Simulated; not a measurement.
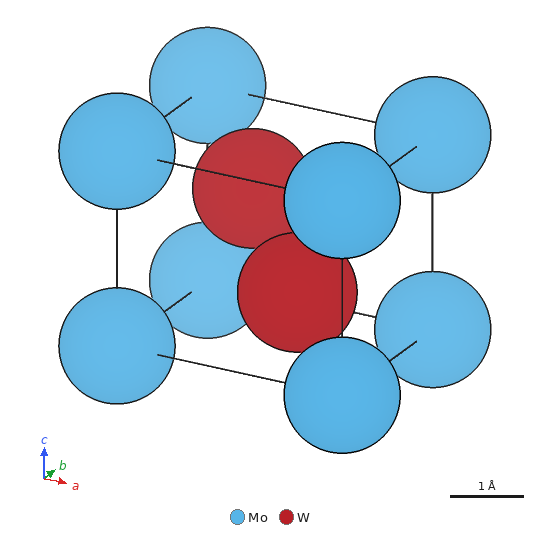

Shown here is a spheres-only view of the crystal, taken slightly off an axis. The wireframe shows the conventional unit cell.

MoW2, space group P-3m1 (No. 164), a = 4.491 Å, b = 4.491 Å, c = 2.751 Å, α = 90.00°, β = 90.00°, γ = 120.00°. Origin of the cell: a structure type filled with these elements by a generator (whether the compound takes this form wasn't checked). Earlier steps of the study may have refined or changed the cell and positions. The program was used for an electronic-structure calculation on it.

This one geometry was computed with an electronic-structure code (DFT, plane waves, PAW) at three levels of theory: r2SCAN, PBEsol and PBE.

Which level gives the highest pressure at this volume, and what does that say about its equilibrium volume?

Highest: PBE (0.0 GPa), which points to the largest equilibrium volume. Lowest, with the smallest volume: PBEsol (-8.3 GPa). Levels within 0.5 GPa of each other can't be told apart.

How does the band gap change with the level of theory?

All levels give a metal.

Collect the results in a table.

| level | cutoff (eV) | k-mesh of the run's cell | gap (eV) | pressure (GPa) |
| --- | --- | --- | --- | --- |
| r2SCAN | 500 | 12×12×16 | metal | -3.7 |
| PBEsol | 420 | 12×12×16 | metal | -8.3 |
| PBE | 420 | 12×12×16 | metal | 0.0 |

Gaps are taken on the k-mesh, the band path or extra points of each run.

Wall times with 3 atoms in the input: PBEsol single point, 22 s; PBE single point, 22 s; r2SCAN single point, 35 s. They ran on 4 threads of Intel Xeon at 2.7 GHz. Launch command: `dft run input.yaml --threads 4 --pin off --max-ram 8192MiB --backend cpu --events-out ev --progress --plain --runs-dir out`. Each time covers all that its run computed. The hosts were shared, so the times are rough. The program was a development build.
